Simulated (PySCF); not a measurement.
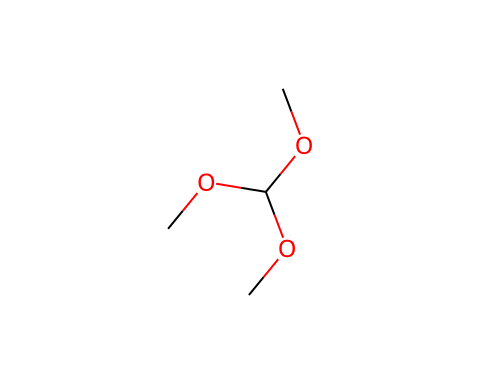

A structural formula.

Transcribe the drawing into SMILES.

COC(OC)OC

What is the molecular formula?

C4H10O3.

An optimisation with PBE0-D3(BJ)/def2-SVP gave a structure of which point group?

C1. Other conformers may differ.

More results for the same structure follow; atom numbers are the same in all pictures, views and colours differ. Computed geometry: PBE0-D3(BJ)/def2-SVP optimisation. No frequency run is at hand to confirm it as a minimum.

### Geometry

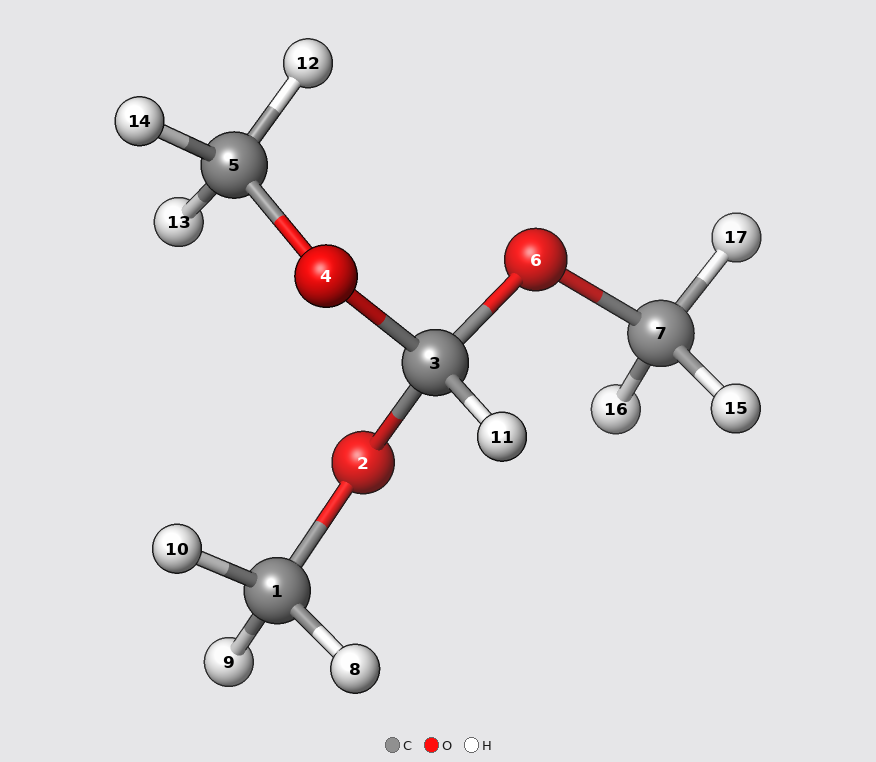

Atoms carry their numbers in the input. No frequency run is at hand to confirm it as a minimum.

Describe the coordination of atom 6.

O6 has 2 neighbours (C3 at 1.37, C7 at 1.40 Å); the arrangement is bent.

Describe the coordination of atom 1.

C1 has 4 neighbours (O2 at 1.40, H8 at 1.11, H9 at 1.10, H10 at 1.10 Å); the arrangement is tetrahedral.

What is the geometry at O2?

O2 has 2 neighbours (C1 at 1.40, C3 at 1.39 Å); the arrangement is bent.

Describe the coordination of atom 7.

C7 has 4 neighbours (O6 at 1.40, H15 at 1.11, H16 at 1.10, H17 at 1.10 Å); the arrangement is tetrahedral.

What is the dihedral angle C1–O2–C3–O4?

69° in size, that is gauche.

### Dipole moment

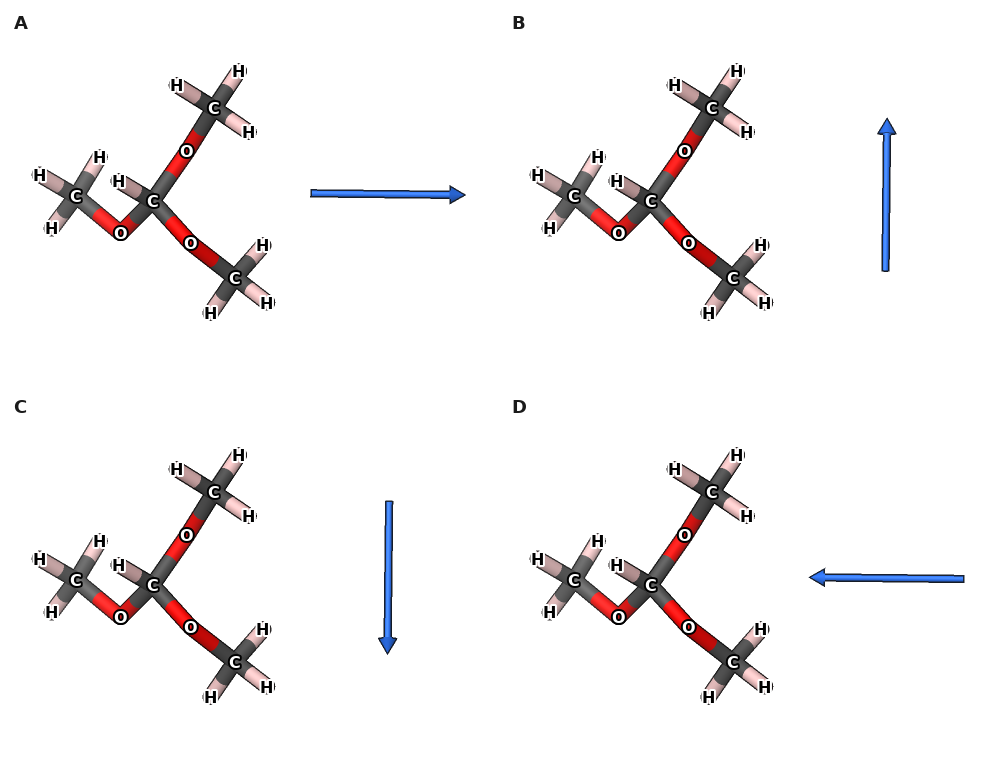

The same molecule four times, each with an arrow. No frequency run is at hand to confirm it as a minimum. Method: KT2/pcSseg-1, gas phase (PySCF 2.14.0).

Which arrow points along the dipole moment, from the negative to the positive end?

B. The dipole moment is 1.23 D.

### NMR shielding

The questions are on isotropic NMR shieldings of the C atoms. No frequency run is at hand to confirm it as a minimum. Properties computed with GIAO PBE0/pcSseg-1 NMR shielding, non-relativistic, gas phase (PySCF 2.14.0).

Give the isotropic NMR shieldings of the C atoms atom by atom.

```tsv
atom	σ (ppm)
C1	131.9
C3	68.5
C5	138.0
C7	131.1
```

### Levels of theory compared

No frequency run is at hand to confirm it as a minimum. Program: PySCF 2.14.0.

Tabulate HOMO–LUMO gap (eV) at these levels: B3LYP/def2-SVPD; B3LYP/pcJ-1; KT2/pcSseg-1; PBE0/pcSseg-1.

```json
{"level": "B3LYP/def2-SVPD", "HOMO–LUMO gap (eV)": "8.10"}
{"level": "B3LYP/pcJ-1", "HOMO–LUMO gap (eV)": "8.83"}
{"level": "KT2/pcSseg-1", "HOMO–LUMO gap (eV)": "7.04"}
{"level": "PBE0/pcSseg-1", "HOMO–LUMO gap (eV)": "9.39"}
```

Wall time of the runs with 17 atoms in the input: PBE0/pcSseg-1 NMR shielding, 21 s; KT2/pcSseg-1 NMR shielding, 30 s; B3LYP/pcJ-1 indirect spin-spin coupling, 63 s; PBE0-D3(BJ)/def2-SVP geometry optimisation, 73 s; TDDFT B3LYP/def2-SVPD, 3.1 min. They ran on one thread (processor not recorded). Each time covers all that its run computed.
